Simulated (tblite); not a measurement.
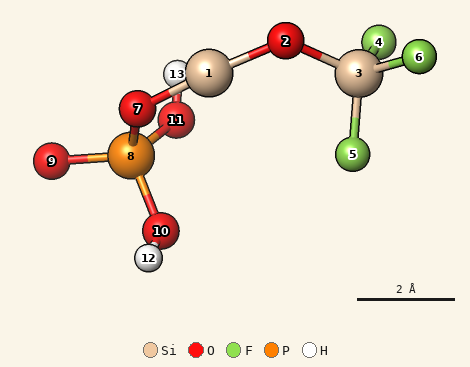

Fig. 1: The structure as given in the input (ball-and-stick view, seen at a tilt; atoms are numbered from 1 in the order of the input). Bond lengths as drawn: F–Si 1.69 to 1.71 Å, H–O 0.97 Å, O–P 1.71 to 1.74 Å and O–Si 1.75 to 1.76 Å.

## Run report: Si$_{2}$PH$_{2}$O$_{5}$F$_{3}$, geometry relaxation (part 1 of 2)

System: Si$_{2}$PH$_{2}$O$_{5}$F$_{3}$.
Method: GFN2-xTB geometry optimisation, gas phase (tblite 0.8.0).

### The input
```
{"job": {"kind": "relax", "xc": "GFN2-xTB", "basis": "xTB"}, "charge": 0, "multiplicity": 1}
Si     0.723672     0.654356     0.578213
O      0.898295     1.663875    -0.858445
Si     1.316035     1.067503    -2.449834
F     -0.100829     0.636021    -3.297262
F      2.309209    -0.287594    -2.319425
F      2.142926     2.250115    -3.347376
O      0.460356    -0.533903     1.848406
P      0.058238    -2.205644     1.591881
O     -0.578655    -2.881714     3.035788
O      1.486886    -3.039146     1.140600
O     -1.096948    -2.294609     0.322811
H      2.335107    -3.017547     1.613998
H     -1.863847    -1.713779     0.220011
```

The first line tells a small driver script what to run in tblite; the rest is the geometry in Å.

Machine: 1 CPU thread, shared host.

Run as:
```bash
OMP_NUM_THREADS=1 python <driver script> task.json out
```

### What the program printed
```
step      E/eV     max force
  0   -1136.72755    7.809
  1   -1139.24859    3.713
  2   -1139.70050   18.502
  3   -1140.98562    3.004
  4   -1141.26688    1.901
  5   -1141.78816    2.022
  6   -1141.97864    1.521
  7   -1142.16961    1.394
  8   -1142.27957    1.688
  9   -1142.41981    1.066
 10   -1142.49791    1.251
 11   -1142.58089    0.970
 12   -1142.62403    0.692
 13   -1142.65369    0.553
 14   -1142.67886    0.907
 15   -1142.71598    0.828
 16   -1142.74125    0.458
 17   -1142.75325    0.259
 18   -1142.75922    0.239
 19   -1142.76463    0.291
 20   -1142.77330    0.341
 21   -1142.78211    0.321
 22   -1142.78940    0.247
 23   -1142.79519    0.239
 24   -1142.80066    0.204
 25   -1142.80562    0.200
 26   -1142.81079    0.196
 27   -1142.81561    0.298
 28   -1142.82235    0.277
 29   -1142.83001    0.271
 30   -1142.84336    0.377
 31   -1142.85111    0.329
 32   -1142.86496    0.678
 33   -1142.82478    1.791
 34   -1142.87633    0.302
 35   -1142.87989    0.225
 36   -1142.88700    0.252
 37   -1142.88846    0.150
 38   -1142.89120    0.166
 39   -1142.89336    0.200
 40   -1142.89647    0.192
 41   -1142.90060    0.219
 42   -1142.90231    0.094
 43   -1142.90375    0.115
 44   -1142.90593    0.151
 45   -1142.90904    0.231
 46   -1142.91374    0.245
 47   -1142.91804    0.144
 48   -1142.91832    0.530
 49   -1142.92094    0.177
 50   -1142.92239    0.080
 51   -1142.92371    0.145
 52   -1142.92582    0.282
 53   -1142.92786    0.170
 54   -1142.93204    0.215
 55   -1142.93832    0.245
 56   -1142.93057    1.076
 57   -1142.94358    0.308
 58   -1142.94733    0.279
 59   -1142.95386    0.688
 60   -1142.96041    0.166
 61   -1142.97190    0.269
 62   -1142.98345    0.499
 63   -1142.99752    0.402
 64   -1143.00933    0.407
 65   -1143.00716    0.767
 66   -1143.01924    0.352
 67   -1143.02362    0.410
 68   -1143.02912    0.228
 69   -1143.03306    0.264
 70   -1143.03564    0.234
 71   -1143.03913    0.183
 72   -1143.04187    0.185
 73   -1143.04369    0.208
 74   -1143.04573    0.200
 75   -1143.04818    0.215
 76   -1143.05143    0.182
 77   -1143.05511    0.172
 78   -1143.05872    0.182
 79   -1143.06181    0.181
 80   -1143.06416    0.186
 81   -1143.06640    0.176
 82   -1143.06899    0.163
 83   -1143.07136    0.204
 84   -1143.07318    0.124
 85   -1143.07450    0.112
 86   -1143.07561    0.079
 87   -1143.07679    0.121
 88   -1143.07847    0.123
 89   -1143.08084    0.182
 90   -1143.08341    0.165
 91   -1143.08554    0.107
 92   -1143.08718    0.106
 93   -1143.08848    0.114
 94   -1143.09010    0.141
 95   -1143.09198    0.250
 96   -1143.09537    0.128
 97   -1143.10127    0.168
 98   -1143.10430    0.224
 99   -1143.10557    0.270
100   -1143.10862    0.104
101   -1143.11017    0.092
102   -1143.11184    0.087
103   -1143.11300    0.080
104   -1143.11430    0.098
105   -1143.11538    0.140
106   -1143.11662    0.161
107   -1143.11816    0.185
108   -1143.12024    0.148
109   -1143.12263    0.115
110   -1143.12463    0.091
111   -1143.12595    0.112
112   -1143.12693    0.184
113   -1143.12844    0.096
114   -1143.12976    0.125
115   -1143.13098    0.078
116   -1143.13170    0.085
117   -1143.13224    0.054
118   -1143.13248    0.046
119   -1143.13268    0.037
120   -1143.13300    0.043
121   -1143.13330    0.046
122   -1143.13364    0.035
123   -1143.13384    0.033
124   -1143.13398    0.022
125   -1143.13410    0.025
126   -1143.13427    0.035
127   -1143.13450    0.048
128   -1143.13474    0.053
129   -1143.13494    0.037
130   -1143.13509    0.047
131   -1143.13523    0.060
132   -1143.13542    0.064
133   -1143.13564    0.054
134   -1143.13583    0.040
135   -1143.13598    0.036
136   -1143.13614    0.040
137   -1143.13630    0.033
138   -1143.13640    0.021
139   -1143.13646    0.016
140   -1143.13650    0.017
141   -1143.13655    0.022
142   -1143.13663    0.031
143   -1143.13674    0.047
144   -1143.13689    0.054
145   -1143.13704    0.046
146   -1143.13717    0.026
147   -1143.13728    0.021
148   -1143.13736    0.015
149   -1143.13740    0.011
150   -1143.13742    0.012
151   -1143.13744    0.018
152   -1143.13746    0.020
153   -1143.13748    0.015
154   -1143.13750    0.008
```

### Trajectory as extended XYZ (Å, eV, eV/Å), 27 frames, from step=0 to step=154
```
13
Properties=species:S:1:pos:R:3:forces:R:3 step=0 energy=-1136.72755
Si    0.7237    0.6544    0.5782    0.1550   2.1550   2.8910
O     0.8983    1.6639   -0.8584    0.7010  -3.8280  -3.0780
Si    1.3160    1.0675   -2.4498   -0.2800   0.9900  -0.0400
F    -0.1008    0.6360   -3.2973    2.6230   0.6860   1.5560
F     2.3092   -0.2876   -2.3194   -1.7020   2.2150  -0.2350
F     2.1429    2.2501   -3.3474   -1.5500  -2.3090   1.6820
O     0.4604   -0.5339    1.8484   -0.3170  -2.2340  -4.0990
P     0.0582   -2.2056    1.5919   -2.3780  -2.5210   6.4330
O    -0.5787   -2.8817    3.0358    2.8380   3.0400  -6.6090
O     1.4869   -3.0391    1.1406   -2.1560   1.4960  -0.4380
O    -1.0969   -2.2946    0.3228    2.5140   0.1030   1.0860
H     2.3351   -3.0175    1.6140   -1.0800   0.3610   0.1420
H    -1.8638   -1.7138    0.2200    0.6320  -0.1550   0.7100
13
Properties=species:S:1:pos:R:3:forces:R:3 step=6 energy=-1141.97864
Si    0.7360    0.8494    0.8307    0.1200   0.7390  -0.2320
O     0.8960    1.2658   -0.8130    0.1950  -0.5120  -0.6440
Si    1.2887    1.0640   -2.3812   -0.2150  -0.1440   0.6060
F     0.0138    0.6686   -3.2510    0.3360   0.2500   0.3320
F     2.2468   -0.1969   -2.3727    0.1140  -0.0020  -0.2050
F     2.0668    2.1593   -3.2596   -0.6080  -0.5240   0.9030
O     0.4527   -0.6178    1.4121    0.0090   0.0680   0.3830
P     0.0414   -2.1889    1.6111    0.0630   0.3260   0.2300
O    -0.4823   -2.7261    2.8616    0.1790   0.8510   0.0850
O     1.3169   -2.9096    1.0846    0.2920  -0.3790  -0.9940
O    -0.8993   -2.3118    0.3834   -0.0940  -0.9460  -1.1870
H     2.0972   -2.9644    1.6142    0.0460   0.0120   0.4680
H    -1.6843   -1.7937    0.3590   -0.4370   0.2590   0.2550
13
Properties=species:S:1:pos:R:3:forces:R:3 step=12 energy=-1142.62403
Si    0.7478    0.9741    0.8899   -0.0170  -0.0550   0.0740
O     0.8903    1.0658   -0.7522    0.0530  -0.0220  -0.1420
Si    1.2719    0.9073   -2.2849   -0.0310   0.1040  -0.0080
F     0.0033    0.7016   -3.1945   -0.2150  -0.2330   0.0930
F     2.3174   -0.2553   -2.4483    0.0850  -0.2750  -0.0520
F     1.9542    2.1322   -3.0113    0.0570   0.1450   0.3530
O     0.4503   -0.5498    1.3326    0.0640  -0.1050  -0.4970
P     0.0871   -2.1244    1.4345    0.0000   0.2970   0.6260
O    -0.3822   -2.4129    2.7868    0.0780  -0.0940  -0.2200
O     1.3647   -2.9065    0.9469   -0.0050   0.2310  -0.1310
O    -0.9190   -2.4166    0.2568    0.2260   0.2320  -0.0920
H     1.9680   -2.9637    1.6821    0.0790  -0.1480   0.0900
H    -1.6633   -1.8538    0.4410   -0.3740  -0.0750  -0.0950
13
Properties=species:S:1:pos:R:3:forces:R:3 step=18 energy=-1142.75922
Si    0.7538    1.0097    0.8749   -0.0010   0.0850   0.0730
O     0.9072    1.0307   -0.7554    0.0150   0.0930   0.0320
Si    1.2723    0.8479   -2.2783   -0.0130   0.0480   0.0300
F    -0.0369    0.6339   -3.1303    0.0440  -0.1280  -0.0250
F     2.3174   -0.3128   -2.4870   -0.0720  -0.0330  -0.1030
F     1.9409    2.1671   -2.8276    0.0490   0.0150  -0.0320
O     0.4766   -0.5343    1.2105    0.0460   0.0820   0.1790
P     0.1071   -2.0654    1.4203   -0.0090   0.1030   0.0330
O    -0.3478   -2.3557    2.7769    0.0530  -0.0080  -0.2330
O     1.4040   -2.8276    0.9326   -0.1500   0.0500  -0.0310
O    -0.9025   -2.3408    0.2310    0.0910  -0.0980  -0.0020
H     1.9433   -3.0228    1.6952   -0.0360  -0.0970   0.0300
H    -1.7450   -1.9319    0.4165   -0.0180  -0.1110   0.0490
13
Properties=species:S:1:pos:R:3:forces:R:3 step=24 energy=-1142.80066
Si    0.7566    1.0676    0.8967    0.0080  -0.0340  -0.1520
O     0.9243    1.0726   -0.7406    0.0240   0.0130   0.0600
Si    1.2720    0.8530   -2.2668   -0.0020  -0.0720   0.0430
F    -0.0221    0.5453   -3.1167    0.0440   0.0880   0.0450
F     2.2685   -0.3381   -2.5459   -0.0140   0.0780   0.0550
F     1.9600    2.1765   -2.7906   -0.0590  -0.1020  -0.0740
O     0.5035   -0.4789    1.2534   -0.0590  -0.0380   0.0700
P     0.1193   -2.0149    1.4082    0.0000  -0.1260  -0.1080
O    -0.3506   -2.3556    2.7436   -0.0510   0.0570   0.0920
O     1.4048   -2.7866    0.9172    0.1110   0.0860  -0.0210
O    -0.8744   -2.3179    0.2124    0.0320   0.1920  -0.0610
H     1.8899   -3.0879    1.6822   -0.0480  -0.0550  -0.0060
H    -1.7614   -2.0371    0.4262    0.0130  -0.0870   0.0560
13
Properties=species:S:1:pos:R:3:forces:R:3 step=30 energy=-1142.84336
Si    0.7526    1.0832    0.9008    0.0080   0.2510   0.2310
O     0.9567    1.1043   -0.7181    0.0080  -0.0700  -0.0790
Si    1.2689    0.8390   -2.2405    0.0440  -0.0630  -0.2250
F    -0.0189    0.5265   -3.0902   -0.1720   0.0420   0.0280
F     2.2534   -0.3483   -2.5511    0.1160  -0.1050   0.1240
F     1.9473    2.1317   -2.8363    0.0160   0.0880  -0.0390
O     0.5017   -0.4411    1.3242    0.0470   0.1280  -0.0290
P     0.1266   -1.9721    1.3894    0.1630   0.0960  -0.1580
O    -0.3703   -2.3614    2.6981   -0.2490  -0.2240   0.1730
O     1.4476   -2.6941    0.9190    0.2140  -0.1420   0.0310
O    -0.8427   -2.1820    0.1514   -0.2560   0.0080   0.1640
H     1.8114   -3.1879    1.6546   -0.0890   0.0570  -0.1160
H    -1.7437   -2.1997    0.4781    0.1490  -0.0650  -0.1040
13
Properties=species:S:1:pos:R:3:forces:R:3 step=36 energy=-1142.88700
Si    0.7574    1.1374    0.9058   -0.0040  -0.1060   0.0560
O     0.9871    1.0976   -0.7153    0.0110  -0.0170  -0.0360
Si    1.2707    0.8199   -2.2457   -0.0060   0.0060  -0.0040
F    -0.0533    0.5395   -3.0535   -0.0280  -0.0380   0.0380
F     2.2698   -0.3696   -2.5052   -0.0070  -0.0440   0.0330
F     1.9316    2.0999   -2.8920    0.0060   0.0090   0.0160
O     0.5158   -0.3884    1.3717    0.0120   0.0060   0.0040
P     0.1406   -1.9281    1.3805    0.0000   0.1420   0.0600
O    -0.4136   -2.4150    2.6387    0.0280   0.0020   0.0120
O     1.4928   -2.6297    0.9347   -0.0420  -0.0280   0.0330
O    -0.8492   -2.0777    0.1456   -0.1190  -0.0530   0.0390
H     1.7457   -3.2556    1.6152   -0.0670   0.1020  -0.1260
H    -1.7050   -2.3322    0.4987    0.2170   0.0190  -0.1250
13
Properties=species:S:1:pos:R:3:forces:R:3 step=42 energy=-1142.90231
Si    0.7696    1.1537    0.9100    0.0290   0.0790   0.0300
O     1.0096    1.0923   -0.7075   -0.0160  -0.0140   0.0610
Si    1.2693    0.8011   -2.2389   -0.0240  -0.0440   0.0470
F    -0.0750    0.5035   -3.0064    0.0130  -0.0050  -0.0060
F     2.2548   -0.4030   -2.4833    0.0000  -0.0040  -0.0160
F     1.9247    2.0823   -2.8886   -0.0110  -0.0450  -0.0270
O     0.5258   -0.3554    1.4174   -0.0560   0.0490  -0.0250
P     0.1397   -1.8815    1.3841    0.0160  -0.0280  -0.0580
O    -0.4167   -2.4092    2.6239   -0.0170  -0.0200   0.0450
O     1.4896   -2.5737    0.9203    0.0270  -0.0210   0.0270
O    -0.8363   -2.0206    0.1349   -0.0120   0.0840   0.0400
H     1.6727   -3.2670    1.5507    0.0830  -0.0310  -0.0310
H    -1.6373   -2.4247    0.4627   -0.0320   0.0000  -0.0870
13
Properties=species:S:1:pos:R:3:forces:R:3 step=48 energy=-1142.91832
Si    0.8074    1.1956    0.9493    0.0040  -0.0200   0.0120
O     1.0317    1.0840   -0.6677    0.0150   0.0080  -0.0030
Si    1.2543    0.7512   -2.1965   -0.0130  -0.0080  -0.0080
F    -0.1019    0.4460   -2.9395   -0.0090  -0.0180   0.0190
F     2.2317   -0.4576   -2.4515   -0.0060  -0.0260   0.0310
F     1.9012    2.0065   -2.9048   -0.0160  -0.0330   0.0150
O     0.4909   -0.2957    1.4749    0.0520  -0.0290   0.0300
P     0.1322   -1.8250    1.3991   -0.0150  -0.0220  -0.0180
O    -0.4122   -2.4064    2.6204   -0.0340  -0.0350  -0.0620
O     1.4898   -2.5013    0.9116    0.0480  -0.0670   0.0440
O    -0.8371   -1.8905    0.1356   -0.3670  -0.3230   0.0960
H     1.6520   -3.2913    1.4305   -0.0320   0.2090  -0.0650
H    -1.5495   -2.5176    0.3180    0.3740   0.3650  -0.0880
13
Properties=species:S:1:pos:R:3:forces:R:3 step=54 energy=-1142.93204
Si    0.8402    1.2037    0.9736   -0.0030  -0.0310   0.0300
O     1.0517    1.0701   -0.6431   -0.0070  -0.0010   0.0250
Si    1.2394    0.7034   -2.1695    0.0020   0.0260   0.0570
F    -0.1381    0.4114   -2.8779    0.0200  -0.0710   0.0120
F     2.2210   -0.5097   -2.3894   -0.0580  -0.0230  -0.0190
F     1.8745    1.9380   -2.9231   -0.0020  -0.0380   0.0170
O     0.4845   -0.2685    1.5358   -0.0380   0.0120  -0.0240
P     0.1217   -1.7919    1.4009    0.0060   0.0300   0.0220
O    -0.4253   -2.4296    2.5930    0.0310  -0.0220  -0.1000
O     1.4905   -2.4278    0.8874    0.0070  -0.0320  -0.0220
O    -0.8438   -1.8118    0.1333   -0.0940  -0.0860  -0.0500
H     1.6398   -3.2518    1.3463    0.0380   0.0440   0.0320
H    -1.4656   -2.5376    0.2120    0.0970   0.1900   0.0210
13
Properties=species:S:1:pos:R:3:forces:R:3 step=60 energy=-1142.96041
Si    0.9199    1.2169    1.0631   -0.0200  -0.0060  -0.0220
O     1.0783    1.0448   -0.5572   -0.0040  -0.0370  -0.0420
Si    1.1952    0.5870   -2.0666    0.0210   0.0290  -0.0210
F    -0.1914    0.2677   -2.7455   -0.0160  -0.0600   0.0920
F     2.1537   -0.6433   -2.2973   -0.0530  -0.0460   0.0710
F     1.8174    1.7712   -2.9066    0.0130   0.0270   0.0190
O     0.4425   -0.2170    1.6350   -0.1170   0.0130   0.0100
P     0.1017   -1.7273    1.3742    0.0170   0.0260  -0.0120
O    -0.4278   -2.4735    2.5083    0.0720  -0.0350  -0.1110
O     1.4911   -2.2797    0.8079   -0.0750   0.0460  -0.1180
O    -0.8648   -1.6455    0.1072    0.1090   0.0150  -0.0810
H     1.6865   -3.1247    1.1987    0.0500  -0.1040   0.1150
H    -1.3119   -2.4786   -0.0418    0.0040   0.1330   0.0990
13
Properties=species:S:1:pos:R:3:forces:R:3 step=66 energy=-1143.01924
Si    1.0329    1.1820    1.1976   -0.0640   0.0720  -0.0540
O     1.1117    0.9710   -0.4231    0.0350   0.0000   0.1170
Si    1.1186    0.3756   -1.8854   -0.0580  -0.1270   0.0120
F    -0.2903   -0.0229   -2.4700   -0.0600   0.0790   0.0280
F     2.0058   -0.9092   -2.1041    0.0670  -0.0050   0.0870
F     1.7193    1.5111   -2.8008    0.0250   0.0370  -0.1470
O     0.3342   -0.1711    1.7587    0.0450   0.2340   0.2140
P     0.0847   -1.6292    1.2555    0.1230   0.0550  -0.2400
O    -0.3972   -2.5840    2.2346   -0.0910  -0.2350   0.2450
O     1.4993   -2.0421    0.6210   -0.0970   0.0580  -0.1130
O    -0.8732   -1.3628    0.0165    0.2810   0.0740  -0.0010
H     1.8262   -2.8212    1.0616    0.0400  -0.0820   0.0420
H    -1.0819   -2.1991   -0.3827   -0.2460  -0.1590  -0.1900
```

Time and hardware: the GFN2-xTB geometry optimisation behind this (13 atoms in its input) took 5.6 s of wall time on one thread of Arm Neoverse V2. The machine was shared, so the time is rough.
